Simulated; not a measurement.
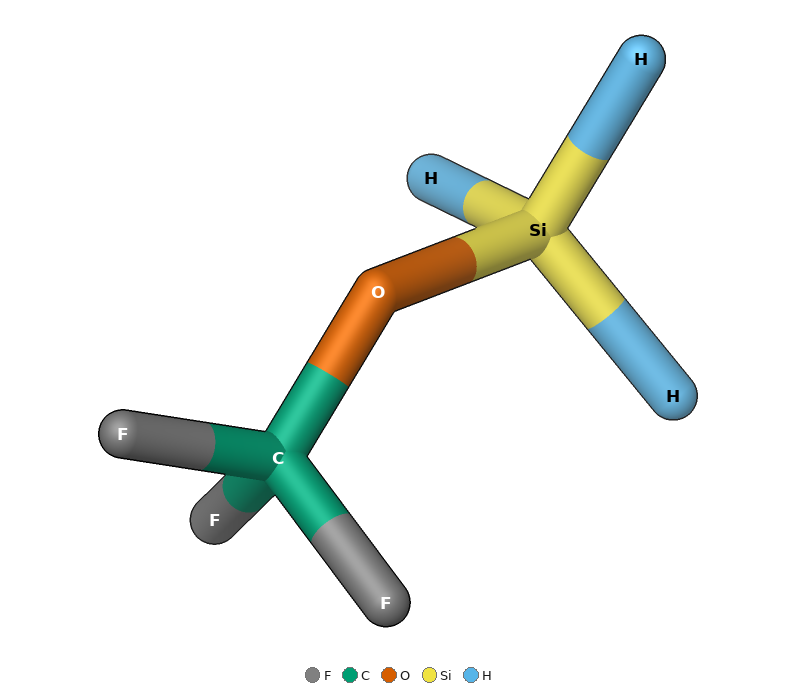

The picture shows the input geometry.

Input file:

```yaml
crystal:
  periodic: [false, false, false]
  atoms:
    - {symbol: F, position_ang: [0.409799, -0.117444, -2.049067]}
    - {symbol: C, position_ang: [0.966010, -0.344851, -0.853955]}
    - {symbol: F, position_ang: [0.679460, -1.617501, -0.527818]}
    - {symbol: F, position_ang: [2.281206, -0.246667, -0.993225]}
    - {symbol: O, position_ang: [0.537994, 0.514781, 0.063417]}
    - {symbol: Si, position_ang: [-0.909353, 0.439752, 0.910178]}
    - {symbol: H, position_ang: [-0.822484, -0.610098, 1.949285]}
    - {symbol: H, position_ang: [-2.018070, 0.154416, -0.028938]}
    - {symbol: H, position_ang: [-1.036164, 1.781412, 1.513022]}
basis:
  gaussian: {orbitals: "6-31G*"}
magnetization: {spin_polarized: true, initial_magnetization: 0}
hamiltonian: {xc: {name: PBE}, dispersion: d4}
md: {timestep: 1 fs, n_steps: 30, ensemble: nve, temperature: 700, initial_velocities: maxwell_boltzmann, seed: 759}
```

It was started with:

```sh
dft run in.yaml --threads 4 --pin off --events-out ev --progress --plain --max-ram 10444MiB
```

Output (its end):

```
mean field -19145.89065447 eV, -703.5985040008 hartree, gradient 1.2e-5 eV, S^2 0.000000; 1 other end points of the search recorded, 0 dependent functions left out
the calculation of the forces begins
reference -19145.89068285 eV, -703.5985050440 hartree; 29, 29 occupied and 71, 71 virtual orbitals, 1020 factors
md step    30: t =    30.00 fs  T =   391.2 K  F+E_penalty+E_count = -19146.05941484 eV  E_kin = 0.354003 eV  conserved = -19145.70541212 eV  (30 SCF iters, 3 dispersion substeps)
Total energy: -19146.05944322 eV, -703.6047068732 hartree
Atom 0 at     0.381110    -0.045596    -2.012209 Å, force    -0.300200    -0.357600    -0.098660 eV/Å
Atom 1 at     1.002915    -0.306593    -0.825776 Å, force     0.201857    -0.729926    -0.601189 eV/Å
Atom 2 at     0.735668    -1.588643    -0.420785 Å, force    -0.618377    -0.286677    -0.203059 eV/Å
Atom 3 at     2.334083    -0.367007    -1.147435 Å, force    -0.354893     1.028397     0.805361 eV/Å
Atom 4 at     0.600818     0.566950     0.098656 Å, force    -0.269459     0.342365     0.786900 eV/Å
Atom 5 at    -1.013264     0.413381     0.896418 Å, force     2.593637     0.054151    -1.085729 eV/Å
Atom 6 at    -0.934304    -0.784471     1.726464 Å, force    -0.159163    -0.335980     0.634377 eV/Å
Atom 7 at    -1.962815     0.210943    -0.174573 Å, force    -0.816964     0.031673    -0.563379 eV/Å
Atom 8 at    -1.036556     1.720158     1.564263 Å, force    -0.276438     0.253597     0.325378 eV/Å
Dipole moment:    -0.530644     0.122596     0.395450 e Å
```

The calculation finished and met its thresholds.

Timing: the calculation behind this (9 atoms in its input) needed 50 s of wall time on 4 threads of Arm Neoverse V1. The host was shared, and the program was a development build.
